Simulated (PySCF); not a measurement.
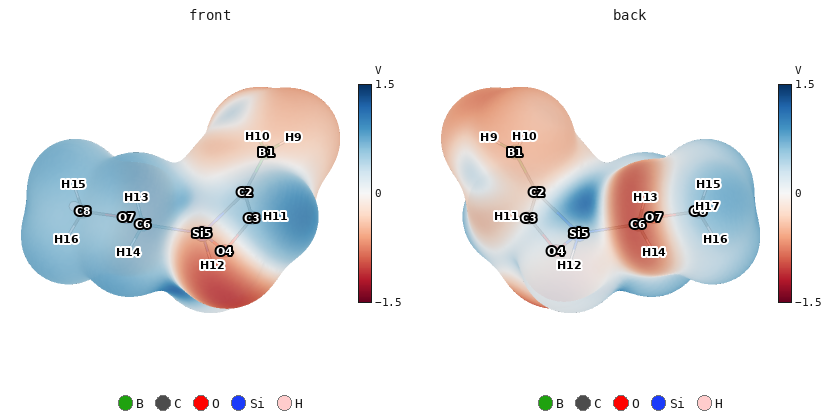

C4H9BO2Si. The electrostatic potential painted on the density surface at 0.001 e/bohr³, seen from the front and from behind; the colour scale runs from red (negative) to blue (positive).

Geometry: GFN2-xTB.

The calculation used PBE0/pcSseg-1, SCF density, gas phase, non-relativistic in PySCF 2.14.0.

The calculation's input:

```
{"job": {"kind": "nmr", "xc": "PBE0", "basis": "pcSseg-1"}, "charge": 0, "multiplicity": 1}
B      2.710098     1.747954     0.288255
C      2.096819     0.381807     0.056713
C      2.575837    -0.859202     0.326772
O      1.678735    -1.783940    -0.073642
Si     0.614558    -0.545065    -0.690316
C     -1.090681    -0.656636     0.137328
O     -1.925841     0.223089    -0.587275
C     -3.252552     0.230673    -0.123661
H      3.730055     1.822876     0.859203
H      2.173188     2.715132    -0.091070
H      3.496091    -1.208970     0.768975
H      0.553174    -0.725564    -2.133260
H     -1.068024    -0.371738     1.198974
H     -1.486822    -1.681439     0.086467
H     -3.304941     0.544886     0.926107
H     -3.710055    -0.762483    -0.216276
H     -3.796634     0.940650    -0.743203
```

Launched as:

```sh
OMP_NUM_THREADS=1 python probes_run.py task.json out
```

### Describe the electrostatic potential map.

The most negative region (about −1.0 V) lies over O4, the most positive (about +1.1 V) over Si5. O4 is a likely acceptor of a hydrogen bond.

### How polar is the molecule by this calculation?

Its dipole moment is 2.69 D.

The PBE0/pcSseg-1 NMR shielding run behind this (17 atoms in its input) took 40 s of wall time on one thread of Arm Neoverse V1, with a peak memory of 0.97 GiB. The host was shared with other jobs, which can slow a run.
